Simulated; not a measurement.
CH$_{2}$BrClFGa (SMILES [F][Ga]([Cl])[CH2]Br)

```csv
atom,x (Å),y (Å),z (Å)
C,-0.0302,-0.2639,-0.6441
Br,-1.2967,0.8570,0.3638
Cl,-0.6907,-3.4089,1.0386
F,-1.9222,-2.5586,-1.8956
Ga,-0.8698,-2.0261,-0.5760
H,0.0356,0.1555,-1.6498
H,0.9297,-0.1993,-0.1291
```

Geometry: PBE0-D3(BJ)/pcseg-1.

All numbers below come from isolated molecule in a Gaussian basis; Kohn-Sham density functional theory, functional PBE0.

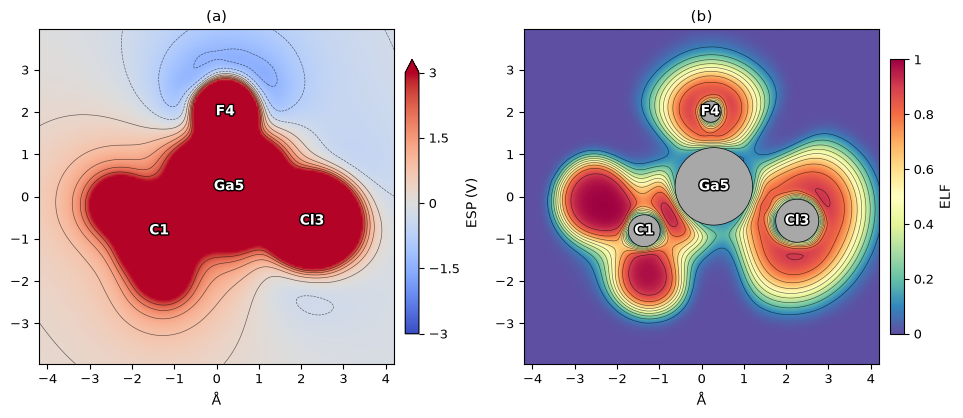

Figure 1. (a) electrostatic potential; (b) electron localisation function on the plane of atoms Cl3, Ga5 and F4. Grey discs cover the atomic cores in the ELF map.

**Interpret the plot.**

- The section cuts through C, Cl, F and Ga sites.
- Ga–F (1.77 Å): the ELF peaks at about 0.80 in the valence shell of F, 0.5 Å from its nucleus, and is about 0.20 at the midpoint.
- C–Ga (1.95 Å): the ELF peaks at about 0.95 in the valence shell of C, 0.7 Å from its nucleus, and is about 0.55 at the midpoint.
- Ga–Cl (2.13 Å): the ELF peaks at about 0.85 in the valence shell of Cl, 0.9 Å from its nucleus, and is about 0.60 at the midpoint.
- The ELF also peaks beside Cl3 and F4, away from the bonds: lone-pair regions.
- In this plane, outside the dense part of the molecule, the potential is most negative (−1.5 V) near F4.

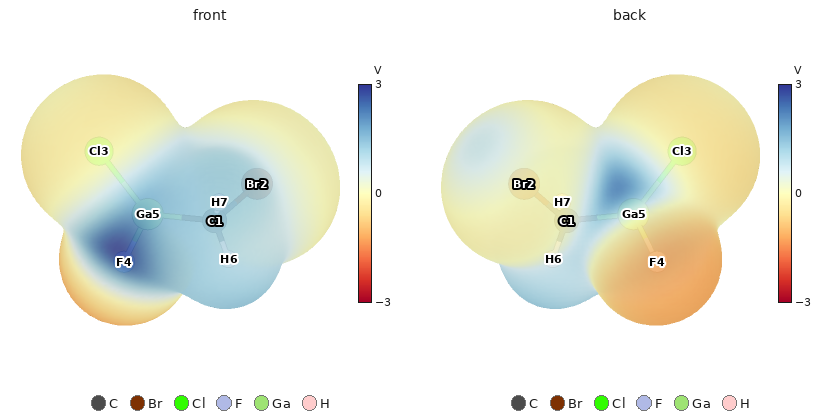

Figure 2. The molecular electrostatic potential painted on the density surface at 0.001 e/bohr³, seen from the front and from behind; the colour scale runs from red (negative) to blue (positive).

**Which sites attract a positive test charge, and which a negative one?**

A positive charge is drawn to the negative regions and a negative charge to the positive ones. The most negative region (about −1.2 V, or −28 kcal/mol for a unit charge) lies over F4, the most positive (about +2.6 V, or +60 kcal/mol for a unit charge) over Ga5. Br2 shows a σ-hole: about +0.8 V, or +18 kcal/mol for a unit charge at the tip opposite its bond, against about 0.0 V on its flanks.

**What dipole moment does the calculation give?**

Its dipole moment is 2.97 D.

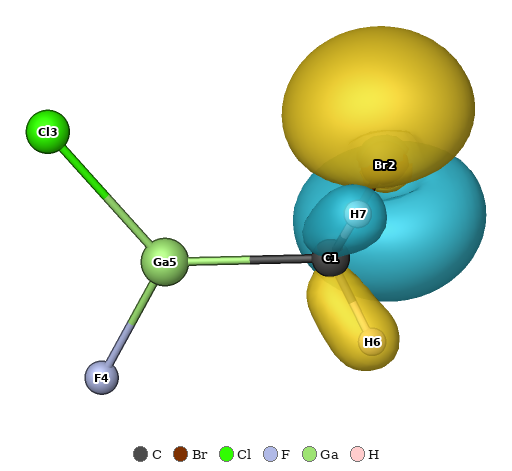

Figure 3. The HOMO−1 at ±0.15 Å⁻³ᐟ² (yellow and cyan are the two phases), seen at a tilt.

**Where does this orbital lie, and at what energy?**

Its weight (Hirshfeld) is mainly on Br2 (about 90 %); largely a lone pair of Br2. Its energy is −8.70 eV.

Cost: the run behind this (7 atoms in its input) needed 8.7 s on 2 threads of Intel Xeon 6975P-C (Granite Rapids). The command was `dft run input.yaml --threads 2 --pin off --max-ram 4350MiB --events-out events.jsonl --progress --plain --runs-dir runs`. The host was shared, so the time is rough. The program was a development build.
